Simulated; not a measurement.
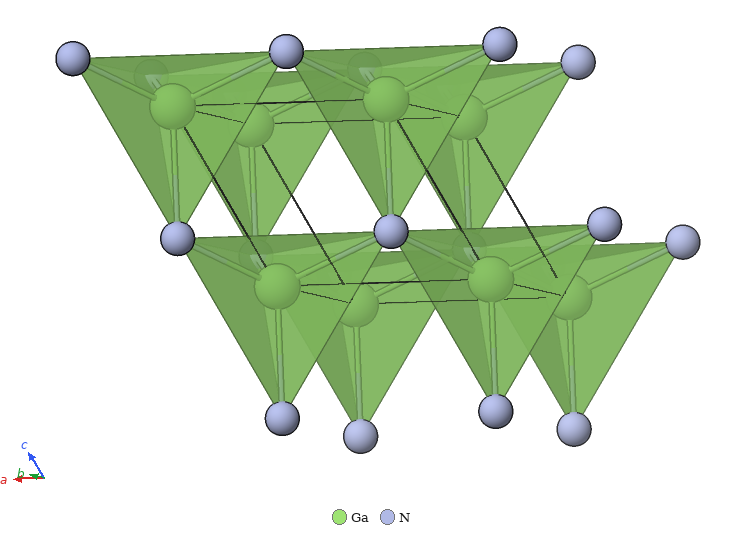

Polyhedral drawing of the structure, looking from a general direction. The simulation cell is outlined; an atom on or near a face, edge or corner is repeated at each equivalent position. Some neighbours outside the box are added.

The run was set up as follows:
```yaml
crystal:
  lattice:
    - [-0.0213324739, 2.2501095926, 2.2501095926]
    - [2.2501095926, -0.0213324739, 2.2501095926]
    - [2.2501095926, 2.2501095926, -0.0213324739]
  atoms:
    - { symbol: Ga, position: [-0.0006497434, -0.0006497434, -0.0006497434] }
    - { symbol: "N", position: [0.2506497434, 0.2506497434, 0.2506497434] }
kpoints:
  mp_grid: { grid: [10, 10, 10] }
  band_path:
    path:
      - [0.0, 0.0, 0.0]
      - [-0.5, -0.5, 0.0]
      - [-0.375, -0.375, 0.25]
      - [-0.375, 0.0, 0.375]
      - [0.0, 0.0, 0.5]
      - [-0.5, -0.25, 0.25]
    npoints: 1
hamiltonian:
  xc: r2scan
scf:
  occupations: { method: fixed }
  n_extra_bands: 8
magnetization:
  noncollinear: true
  spin_orbit: true
output:
  forces: true
  stress: true
  eigenvalues: true
```

Calculation details: unnamed code, DFT, r2SCAN with spin-orbit coupling, plane waves, PAW; plane waves up to 500 eV, k-grid 10×10×10, no moments seeded, so the run stays non-magnetic, spinor wavefunctions.

Question: How large a gap does the method give, if there is one?

Answer: A semiconductor at this level, with a gap of 2.00 eV, direct.

Question: What is the computed pressure?

Answer: The computed pressure is -3.0 GPa (stretched: it would shrink).

The starting point was a structure type filled with these elements by a generator (whether the compound takes this form wasn't checked). The cell was then strained or its atoms displaced on purpose. It was the input of a calculation with the program.

Time and hardware: the run behind this (2 atoms in its input) took 5.2 s (wall time) on one NVIDIA H100 GPU, with 2 threads of AMD EPYC 7R13 (Zen 3). The host was shared, and the program was a development build.
